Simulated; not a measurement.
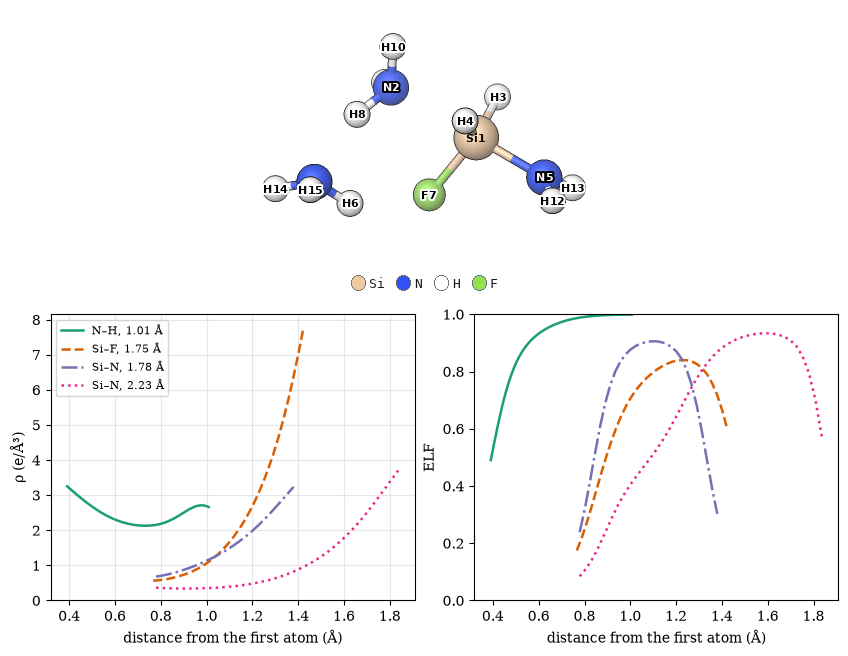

FH4NSi···NH3···NH3. Total electron density and electron localisation function along straight lines between neighbouring atoms. The curves leave out the atomic cores. The structure is drawn too.

Method: RKS PBE0/6-31G.

The calculation's input:

```
crystal:
  periodic: [false, false, false]
  atoms:
    - { symbol: Si, position_ang: [-0.885507, -0.884428, -0.98632] }
    - { symbol: "N", position_ang: [-0.239993, -0.251444, 1.99378] }
    - { symbol: H, position_ang: [-0.560753, -2.160296, -0.287529] }
    - { symbol: H, position_ang: [-1.917442, 0.037663, -0.434956] }
    - { symbol: "N", position_ang: [-1.487738, -1.353947, -2.561758] }
    - { symbol: H, position_ang: [1.67817, 1.388198, 0.074498] }
    - { symbol: F, position_ang: [0.555112, -0.005011, -1.164874] }
    - { symbol: H, position_ang: [0.427506, 0.496528, 1.815839] }
    - { symbol: "N", position_ang: [1.958061, 1.951262, 0.870317] }
    - { symbol: H, position_ang: [-1.075311, 0.050954, 2.47223] }
    - { symbol: H, position_ang: [0.175831, -1.074466, 2.403985] }
    - { symbol: H, position_ang: [-2.050053, -0.749711, -3.138796] }
    - { symbol: H, position_ang: [-1.163777, -2.182278, -3.035526] }
    - { symbol: H, position_ang: [2.913324, 1.821138, 1.161983] }
    - { symbol: H, position_ang: [1.672469, 2.915738, 0.817027] }
basis:
  gaussian: { orbitals: "6-31G" }
hamiltonian:
  xc: pbe0
relax:
  f_tol: 0.03
  max_steps: 50
output:
  orbitals: {}
```

Launched as:

```sh
dft run input.yaml --threads 1 --pin off --max-ram 2048MiB --backend cpu --events-out ev --progress --plain --runs-dir out
```

The fields are those of the relaxed geometry.

Compare the contacts.

Answer. N–H (1.01 Å): ρ at the midpoint is about 2.7 e/Å³; the ELF climbs to about 1 towards the hydrogen, as it does in any bond to H: an ordinary covalent bond to hydrogen.
Si–F (1.75 Å): the density is about 0.68 e/Å³ at the midpoint; the ELF peaks at about 0.85 in the valence shell of F, 0.5 Å from its nucleus, and is about 0.45 at the midpoint.
Si–N (1.78 Å): ρ is about 0.85 e/Å³ halfway; the ELF peaks at about 0.90 between the atoms: a polar covalent bond.
Si1···N2 (2.23 Å): the density falls to about 0.34 e/Å³ on the way; the ELF peaks at about 0.95 in the valence shell of N, 0.6 Å from its nucleus, and is about 0.55 at the midpoint.

Cost: the PBE0/6-31G relaxation behind this (15 atoms in its input) took 71 s (wall time) on one thread of Arm Neoverse V2. The host was shared with other jobs. The program was a development build.
